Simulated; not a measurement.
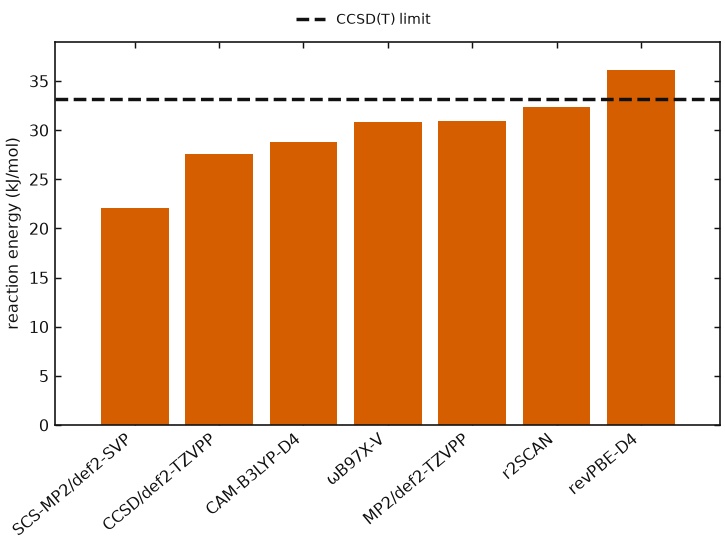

Electronic reaction energy of GeH₂SClF ([F][GeH]([SH])[Cl]) + H₂O (O) → GeH₃SOF ([OH][GeH]([F])[SH]) + HCl (Cl) (SMILES in brackets) at several levels (functionals in def2-TZVPP unless a basis is named), isolated molecules at PBE0-D4 triple-zeta geometries, minima by their frequencies, no zero-point or thermal terms. The line is frozen-core CCSD(T) at the basis limit (MP2 extrapolated from triple and quadruple zeta, plus CCSD(T) less MP2 in a smaller set). No dispersion term is added to r2SCAN. The distance of SCS-MP2/def2-SVP, CCSD/def2-TZVPP and MP2/def2-TZVPP to the limit includes basis error. The limit lies 5.3 kJ/mol from CCSD(T)/def2-TZVPP, so the line itself is uncertain by a part of that.

> Which level comes closest to the line (CCSD(T) limit), and which misses most?

Closest r2SCAN (32.4 kJ/mol), against 33.1 kJ/mol; farthest SCS-MP2/def2-SVP (22.1 kJ/mol).

> Give the values.

| level | kJ/mol | less CCSD(T) limit |
| --- | --- | --- |
| SCS-MP2/def2-SVP | 22.1 | −11.0 |
| CCSD/def2-TZVPP | 27.6 | −5.5 |
| CAM-B3LYP-D4 | 28.8 | −4.4 |
| ωB97X-V | 30.8 | −2.3 |
| MP2/def2-TZVPP | 30.9 | −2.2 |
| r2SCAN | 32.4 | −0.8 |
| revPBE-D4 | 36.1 | 2.9 |
| CCSD(T) limit | 33.1 | 0.0 |

Known limits of this run: no scalar relativity up to krypton; outer-core shells are correlated without core-valence functions, which makes the correlated values less sure.
